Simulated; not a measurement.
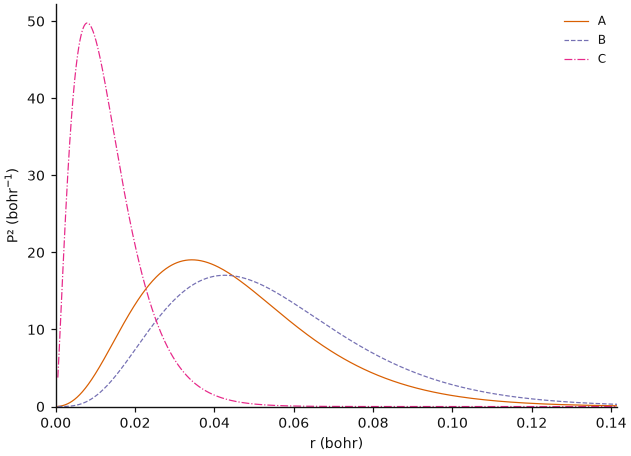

Np⁸⁰⁺ (Z = 93, 13 electrons); electrons: [Ne] 3s2 3p1 (open shells shared over both j by 2j + 1). All numbers are computed, not measured: Dirac Kohn-Sham, PBE, spin-unpolarised, spherical densities, point nucleus (the in-house radial solver).

The plot shows the radial probability densities P² (large components) of 2p3/2, 2p1/2 and 1s.

Q: Which curve belongs to which orbital?

Answer: A is 2p1/2; B is 2p3/2; C is 1s. 1s: outer maximum at 0.00795 bohr, ⟨r⟩ = 0.0134 bohr, 0 nodes, eigenvalue −126.9 keV; 2p1/2: outer maximum at 0.0337 bohr, ⟨r⟩ = 0.0444 bohr, 0 nodes, eigenvalue −29.17 keV; 2p3/2: outer maximum at 0.0426 bohr, ⟨r⟩ = 0.0544 bohr, 0 nodes, eigenvalue −25.02 keV.

Time and hardware: the run behind this took 0.08 s of wall time on one thread (processor not recorded).
